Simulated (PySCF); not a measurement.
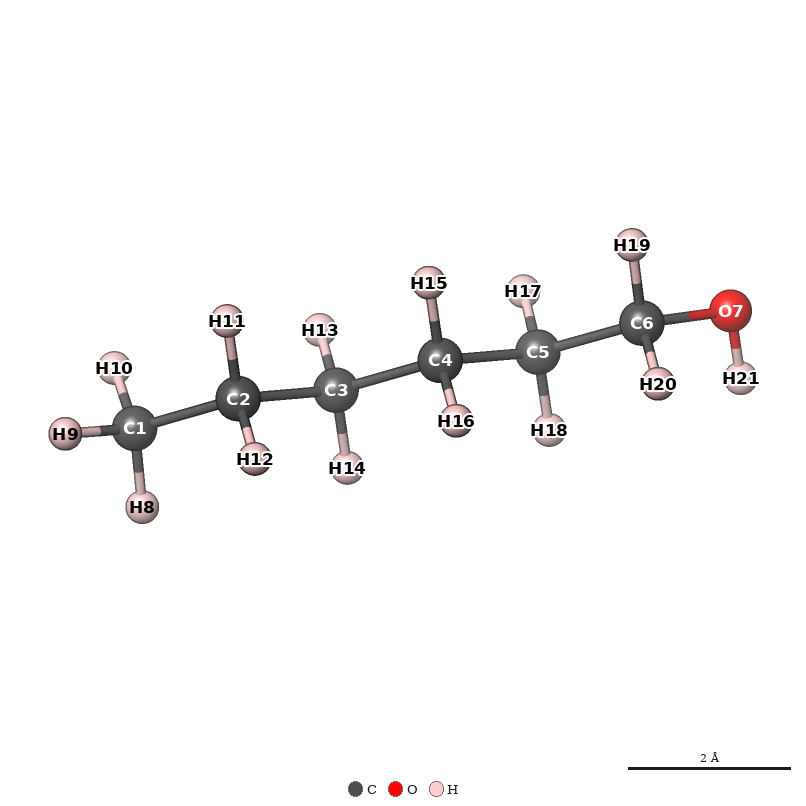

Orthographic view. Depth is shown by fading: the farther an atom, the more it takes the colour of the background. The computed structure is the end point of a PBE0-D3(BJ)/def2-SVP optimisation. No frequency run is at hand to confirm it as a minimum.

Write a MOL file (V2000) with the atoms in numerical order, bonds sorted by atom number with the orders drawn, and coordinates in the frame of the picture: x right, y up, z towards the viewer, origin at the mean position.

```
C6H14O
                    3D

 21 20  0  0  0  0  0  0  0  0999 V2000
   -3.3500   -0.6600   -0.1100 C   0  0  0  0  0  0  0  0  0  0  0  0
   -2.0700   -0.2900    0.6200 C   0  0  0  0  0  0  0  0  0  0  0  0
   -0.8600   -0.1800   -0.3000 C   0  0  0  0  0  0  0  0  0  0  0  0
    0.4300    0.1800    0.4200 C   0  0  0  0  0  0  0  0  0  0  0  0
    1.6300    0.2900   -0.4900 C   0  0  0  0  0  0  0  0  0  0  0  0
    2.9200    0.6500    0.2300 C   0  0  0  0  0  0  0  0  0  0  0  0
    4.0200    0.8000   -0.6300 O   0  0  0  0  0  0  0  0  0  0  0  0
   -3.2600   -1.6300   -0.6200 H   0  0  0  0  0  0  0  0  0  0  0  0
   -4.2100   -0.7200    0.5800 H   0  0  0  0  0  0  0  0  0  0  0  0
   -3.6000    0.0900   -0.8800 H   0  0  0  0  0  0  0  0  0  0  0  0
   -2.2100    0.6700    1.1500 H   0  0  0  0  0  0  0  0  0  0  0  0
   -1.8600   -1.0300    1.4100 H   0  0  0  0  0  0  0  0  0  0  0  0
   -1.0600    0.5600   -1.0900 H   0  0  0  0  0  0  0  0  0  0  0  0
   -0.7200   -1.1400   -0.8300 H   0  0  0  0  0  0  0  0  0  0  0  0
    0.2900    1.1500    0.9500 H   0  0  0  0  0  0  0  0  0  0  0  0
    0.6300   -0.5600    1.2100 H   0  0  0  0  0  0  0  0  0  0  0  0
    1.4600    1.0400   -1.2800 H   0  0  0  0  0  0  0  0  0  0  0  0
    1.7800   -0.6800   -1.0200 H   0  0  0  0  0  0  0  0  0  0  0  0
    2.8000    1.6100    0.7400 H   0  0  0  0  0  0  0  0  0  0  0  0
    3.1200   -0.1000    1.0200 H   0  0  0  0  0  0  0  0  0  0  0  0
    4.1400   -0.0400   -1.1000 H   0  0  0  0  0  0  0  0  0  0  0  0
  1  2  1  0
  1  8  1  0
  1  9  1  0
  1 10  1  0
  2  3  1  0
  2 11  1  0
  2 12  1  0
  3  4  1  0
  3 13  1  0
  3 14  1  0
  4  5  1  0
  4 15  1  0
  4 16  1  0
  5  6  1  0
  5 17  1  0
  5 18  1  0
  6  7  1  0
  6 19  1  0
  6 20  1  0
  7 21  1  0
M  END
```

Time and hardware: the PBE0-D3(BJ)/def2-SVP geometry optimisation behind this (21 atoms in its input) took 77 s (wall time) on one thread (processor not recorded).
